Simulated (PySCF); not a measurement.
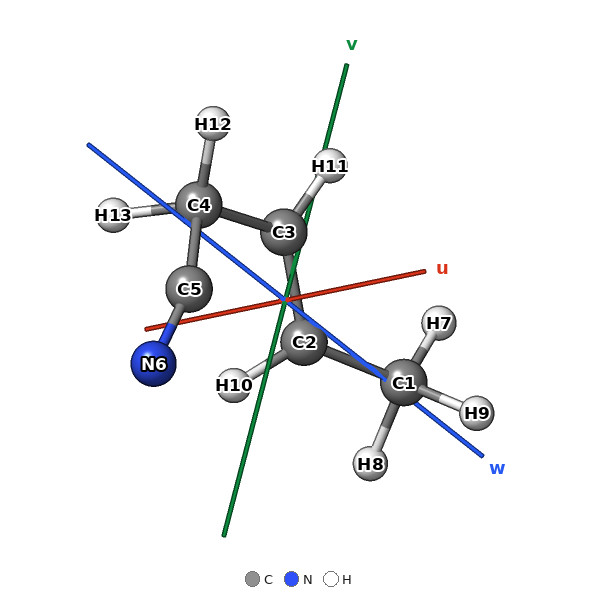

The lines u, v and w are the principal axes of the static dipole polarisability. Geometry: a frame of a GFN2-xTB molecular-dynamics simulation, not a minimum. Computed with PBE0/def2-SVPD (PySCF 2.14.0).

**Along which axis is the molecule most polarisable, and along which least?**

Most along w, least along u.

**Give the three principal values.**

u 48.8, v 65.7, w 76.1 bohr³; mean 63.5, anisotropy 23.8 bohr³.

Timing: the TDDFT PBE0/def2-SVPD run behind this (13 atoms in its input) took 15 s on one thread of Arm Neoverse V2, with a peak memory of 0.74 GiB. The host was shared with other jobs, which can slow a run.
